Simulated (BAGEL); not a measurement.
**doublet CH3FGeO+: levels of theory compared**

Wanted: a comparison of 3 runs (UHF/STO-3G, ROHF/6-31G*, UHF/6-31G*) of doublet CH3FGeO+. 

Program for the calculation: BAGEL 1.2.2.

2 further runs of the same task are left out: 2 set aside as unsound or not needed.

### 1 The structure to begin with

CH3FGeO+: 7 atoms, total charge +1, spin state doublet. As SMILES of the parent species, `C[O][Ge][F]`. Geometry: relaxed at PBE0-D4/def2-TZVP. This is one conformer, not always the lowest. That shape belongs to the parent species and isn't relaxed for this state.

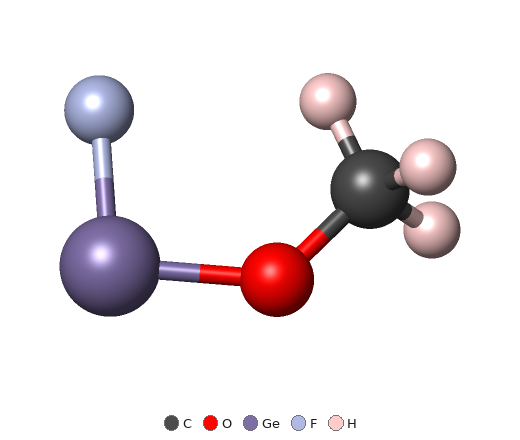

Viewed from a chosen angle; carbon dark grey, oxygen red, germanium purple, fluorine light blue, hydrogen pink.

### 2 A single-point energy at UHF/STO-3G (density fitting with qzvpp-jkfit) (run 1)

calc.json reads:

```json
{ "bagel" : [

{
  "title" : "molecule",
  "basis" : "sto-3g",
  "df_basis" : "qzvpp-jkfit",
  "angstrom" : true,
  "geometry" : [
    { "atom" : "C", "xyz" : [   -0.504800,    0.491500,    0.394900 ] },
    { "atom" : "O", "xyz" : [    0.412400,    0.624200,   -0.671900 ] },
    { "atom" : "Ge", "xyz" : [    1.441700,   -0.610700,   -1.398400 ] },
    { "atom" : "F", "xyz" : [    0.967400,   -1.990600,   -0.400200 ] },
    { "atom" : "H", "xyz" : [   -0.548500,   -0.532200,    0.773800 ] },
    { "atom" : "H", "xyz" : [   -0.208000,    1.161100,    1.206600 ] },
    { "atom" : "H", "xyz" : [   -1.498700,    0.788500,    0.049700 ] }
  ]
},
{
  "title" : "uhf",
  "charge" : 1,
  "nopen" : 1
},
{
  "title" : "print",
  "file" : "orbitals.molden",
  "orbitals" : true
}

]}
```

Launch:

```sh
$ BAGEL_NUM_THREADS=1 BAGEL calc.json > calc.out
```

The log of the run:

```text
* using 1 threads per process

  ===============================================================
  ===============================================================

  *** Geometry ***

  { "atom" : "C", "xyz" : [     -0.953934,      0.928800,      0.746253 ] },
  { "atom" : "O", "xyz" : [      0.779323,      1.179567,     -1.269707 ] },
  { "atom" : "Ge", "xyz" : [      2.724418,     -1.154056,     -2.642593 ] },
  { "atom" : "F", "xyz" : [      1.828121,     -3.761689,     -0.756268 ] },
  { "atom" : "H", "xyz" : [     -1.036515,     -1.005712,      1.462270 ] },
  { "atom" : "H", "xyz" : [     -0.393063,      2.194161,      2.280144 ] },
  { "atom" : "H", "xyz" : [     -2.832133,      1.490049,      0.093919 ] },

  Number of auxiliary basis functions:      549

  Since a DF basis is specified, we compute 2- and 3-index integrals:
    o Being stored without compression. Storage requirement is 0.006 GB

  Number of basis functions:       36
  Number of electrons      :       58

    * METHOD: MOLECULE                             0.25

  *** Open-shell HF ***

  === Nuclear Repulsion ===
   275.6898034209

      * DIIS with orbital gradients will be used.

  === UHF iteration (sto-3g) ===
      0      -2262.41624507          0.02842519           0.08
      1      -2262.51863007          0.01429238           0.08
      2      -2262.53850253          0.00557061           0.08
      3      -2262.54289012          0.00141731           0.08
      4      -2262.54482108          0.00093690           0.08
      5      -2262.54577506          0.00082553           0.08
      6      -2262.54758128          0.00072209           0.08
      7      -2262.55003942          0.00079251           0.08
      8      -2262.54970786          0.00048228           0.08
      9      -2262.55081803          0.00062663           0.08
     10      -2262.55085089          0.00043999           0.08
     11      -2262.55099664          0.00045986           0.08
     12      -2262.55109892          0.00010784           0.08
     13      -2262.55110762          0.00007249           0.08
     14      -2262.55112048          0.00004533           0.08
     15      -2262.55112537          0.00002452           0.08
     16      -2262.55112677          0.00001397           0.08
     17      -2262.55112736          0.00000936           0.07
     18      -2262.55112761          0.00000745           0.07
     19      -2262.55112781          0.00000701           0.07
     20      -2262.55112807          0.00000568           0.07
     21      -2262.55112842          0.00000316           0.07
     22      -2262.55112852          0.00000150           0.07
     23      -2262.55112853          0.00000107           0.08
     24      -2262.55112855          0.00000061           0.07
     25      -2262.55112855          0.00000042           0.07
     26      -2262.55112855          0.00000030           0.07
     27      -2262.55112855          0.00000022           0.07
     28      -2262.55112856          0.00000013           0.08
     29      -2262.55112856          0.00000006           0.08
     30      -2262.55112856          0.00000002           0.08
     31      -2262.55112856          0.00000001           0.08
     32      -2262.55112856          0.00000001           0.07
    * SCF iteration converged.

    * S^2 (UHF) is 0.8339

    * Permanent dipole moment:
           (   -0.481849,     0.138859,     0.489502) a.u.

    * METHOD: UHF                                  2.69

    * METHOD: PRINT                                0.00

  ===============================================================
```

Run time: 3.3 s. Hardware: 1 thread of Arm Neoverse V1, shared host; peak memory 0.083 GiB.

### 3 The energy at ROHF/6-31G(d) (density fitting with qzvpp-jkfit, spherical functions) (run 2)

calc.json reads:

```json
{ "bagel" : [

{
  "title" : "molecule",
  "basis" : "6-31gs.json",
  "df_basis" : "qzvpp-jkfit",
  "angstrom" : "true",
  "geometry" : [
    { "atom" : "C", "xyz" : [      -0.504800,       0.491500,       0.394900 ] },
    { "atom" : "O", "xyz" : [       0.412400,       0.624200,      -0.671900 ] },
    { "atom" : "Ge", "xyz" : [       1.441700,      -0.610700,      -1.398400 ] },
    { "atom" : "F", "xyz" : [       0.967400,      -1.990600,      -0.400200 ] },
    { "atom" : "H", "xyz" : [      -0.548500,      -0.532200,       0.773800 ] },
    { "atom" : "H", "xyz" : [      -0.208000,       1.161100,       1.206600 ] },
    { "atom" : "H", "xyz" : [      -1.498700,       0.788500,       0.049700 ] }
  ]
},

{
  "title" : "rohf",
  "charge" : 1,
  "nopen" : 1
},

{
  "title" : "print",
  "file" : "orbitals.molden",
  "orbitals" : "true"
}

]}
```

The basis set 6-31G* is read from a file made from the Basis Set Exchange's data (not shown).

Launch:

```sh
$ BAGEL_NUM_THREADS=1 BAGEL calc.json > calc.out
```

The log of the run:

```text
* using 1 threads per process

  ===============================================================
  ===============================================================

  *** Geometry ***

  { "atom" : "C", "xyz" : [     -0.953934,      0.928800,      0.746253 ] },
  { "atom" : "O", "xyz" : [      0.779323,      1.179567,     -1.269707 ] },
  { "atom" : "Ge", "xyz" : [      2.724418,     -1.154056,     -2.642593 ] },
  { "atom" : "F", "xyz" : [      1.828121,     -3.761689,     -0.756268 ] },
  { "atom" : "H", "xyz" : [     -1.036515,     -1.005712,      1.462270 ] },
  { "atom" : "H", "xyz" : [     -0.393063,      2.194161,      2.280144 ] },
  { "atom" : "H", "xyz" : [     -2.832133,      1.490049,      0.093919 ] },

  Number of auxiliary basis functions:      549

  Since a DF basis is specified, we compute 2- and 3-index integrals:
    o Being stored without compression. Storage requirement is 0.028 GB

  Number of basis functions:       80
  Number of electrons      :       58

    * METHOD: MOLECULE                             0.34

  *** Open-shell HF ***

  === Nuclear Repulsion ===
   275.6898034209

      * DIIS with orbital gradients will be used.

  === ROHF iteration (6-31gs.json) ===
      0      -2288.39578490          0.04245007           0.20
      1      -2288.51109236          0.03692420           0.20
      2      -2288.57444146          0.02830055           0.19
      3      -2288.66502972          0.00176576           0.20
      4      -2288.66596911          0.00120419           0.19
      5      -2288.66671599          0.00055035           0.19
      6      -2288.66720018          0.00041953           0.19
      7      -2288.66746045          0.00025809           0.19
      8      -2288.66759271          0.00010661           0.18
      9      -2288.66765135          0.00003645           0.19
     10      -2288.66766186          0.00001481           0.19
     11      -2288.66766306          0.00000626           0.18
     12      -2288.66766334          0.00000295           0.19
     13      -2288.66766305          0.00000134           0.19
     14      -2288.66766306          0.00000083           0.20
     15      -2288.66766307          0.00000048           0.20
     16      -2288.66766310          0.00000035           0.20
     17      -2288.66766313          0.00000015           0.20
     18      -2288.66766315          0.00000007           0.20
     19      -2288.66766317          0.00000003           0.20
     20      -2288.66766317          0.00000001           0.19
     21      -2288.66766317          0.00000001           0.19
    * SCF iteration converged.

    * S^2 (ROHF) is 0.7500

    * Permanent dipole moment:
           (   -0.749689,    -0.251257,     0.921415) a.u.

    * METHOD: ROHF                                 4.52

    * METHOD: PRINT                                0.02

  ===============================================================
```

Run time: 5.1 s. Hardware: 1 thread of Arm Neoverse V1, shared host; peak memory 0.13 GiB.

### 4 The energy at UHF/6-31G(d) (density fitting with qzvpp-jkfit, spherical functions) (run 3)

hf.json reads:

```json
{ "bagel": [

{
  "title": "molecule",
  "basis": "6-31gs.json",
  "df_basis": "qzvpp-jkfit",
  "angstrom": true,
  "geometry": [
    { "atom": "C", "xyz": [      -0.504800,       0.491500,       0.394900 ] },
    { "atom": "O", "xyz": [       0.412400,       0.624200,      -0.671900 ] },
    { "atom": "Ge", "xyz": [       1.441700,      -0.610700,      -1.398400 ] },
    { "atom": "F", "xyz": [       0.967400,      -1.990600,      -0.400200 ] },
    { "atom": "H", "xyz": [      -0.548500,      -0.532200,       0.773800 ] },
    { "atom": "H", "xyz": [      -0.208000,       1.161100,       1.206600 ] },
    { "atom": "H", "xyz": [      -1.498700,       0.788500,       0.049700 ] }
  ]
},

{ "title": "uhf", "charge": 1, "nopen": 1 },

{ "title": "print", "file": "orbitals.molden", "orbitals": true }

]}
```

The basis set 6-31G* is read from a file made from the Basis Set Exchange's data (not shown).

Launch:

```sh
$ BAGEL_NUM_THREADS=1 BAGEL hf.json > hf.out
```

The log of the run:

```text
* using 1 threads per process

  ===============================================================
  ===============================================================

  *** Geometry ***

  { "atom" : "C", "xyz" : [     -0.953934,      0.928800,      0.746253 ] },
  { "atom" : "O", "xyz" : [      0.779323,      1.179567,     -1.269707 ] },
  { "atom" : "Ge", "xyz" : [      2.724418,     -1.154056,     -2.642593 ] },
  { "atom" : "F", "xyz" : [      1.828121,     -3.761689,     -0.756268 ] },
  { "atom" : "H", "xyz" : [     -1.036515,     -1.005712,      1.462270 ] },
  { "atom" : "H", "xyz" : [     -0.393063,      2.194161,      2.280144 ] },
  { "atom" : "H", "xyz" : [     -2.832133,      1.490049,      0.093919 ] },

  Number of auxiliary basis functions:      549

  Since a DF basis is specified, we compute 2- and 3-index integrals:
    o Being stored without compression. Storage requirement is 0.028 GB

  Number of basis functions:       80
  Number of electrons      :       58

    * METHOD: MOLECULE                             0.35

  *** Open-shell HF ***

  === Nuclear Repulsion ===
   275.6898034209

      * DIIS with orbital gradients will be used.

  === UHF iteration (6-31gs.json) ===
      0      -2288.39578490          0.04245007           0.20
      1      -2288.52027204          0.03641479           0.20
      2      -2288.58630311          0.02736953           0.20
      3      -2288.66989583          0.00157346           0.19
      4      -2288.67089861          0.00090635           0.19
      5      -2288.67124191          0.00026180           0.19
      6      -2288.67133019          0.00015101           0.19
      7      -2288.67135122          0.00008311           0.19
      8      -2288.67136723          0.00005883           0.20
      9      -2288.67137732          0.00004692           0.20
     10      -2288.67138571          0.00003061           0.20
     11      -2288.67139260          0.00001622           0.20
     12      -2288.67139486          0.00001303           0.19
     13      -2288.67139678          0.00000802           0.20
     14      -2288.67139818          0.00000555           0.20
     15      -2288.67139853          0.00000249           0.19
     16      -2288.67139860          0.00000129           0.19
     17      -2288.67139861          0.00000071           0.20
     18      -2288.67139861          0.00000039           0.19
     19      -2288.67139861          0.00000023           0.19
     20      -2288.67139861          0.00000011           0.19
     21      -2288.67139861          0.00000008           0.19
     22      -2288.67139861          0.00000006           0.19
     23      -2288.67139861          0.00000004           0.20
     24      -2288.67139861          0.00000004           0.19
     25      -2288.67139861          0.00000002           0.19
     26      -2288.67139861          0.00000002           0.19
     27      -2288.67139861          0.00000001           0.19
    * SCF iteration converged.

    * S^2 (UHF) is 0.7694

    * Permanent dipole moment:
           (   -0.684565,    -0.297629,     0.864875) a.u.

    * METHOD: UHF                                  5.74

    * METHOD: PRINT                                0.02

  ===============================================================
```

Wall time 6.3 s (1 thread of Arm Neoverse V1, shared host); peak memory 0.13 GiB.

### 5 The series

```csv
run,level,energy (Eh),⟨S²⟩,wall time
1,UHF/STO-3G (density fitting with qzvpp-jkfit),-2262.551129,0.834,3.3 s
2,"ROHF/6-31G* (density fitting with qzvpp-jkfit, spherical functions)",-2288.667663,0.750,5.1 s
3,"UHF/6-31G* (density fitting with qzvpp-jkfit, spherical functions)",-2288.671399,0.769,6.3 s
```

### 6 Summary of results

| quantity | value |
| --- | --- |
| run 3: total energy | -2288.67140 Eh |
| run 3: ⟨S²⟩ | 0.769 |

**Reading.** In run 1 the basis is minimal, so the values are rough. All runs together took 15 s, the longest 6.3 s.
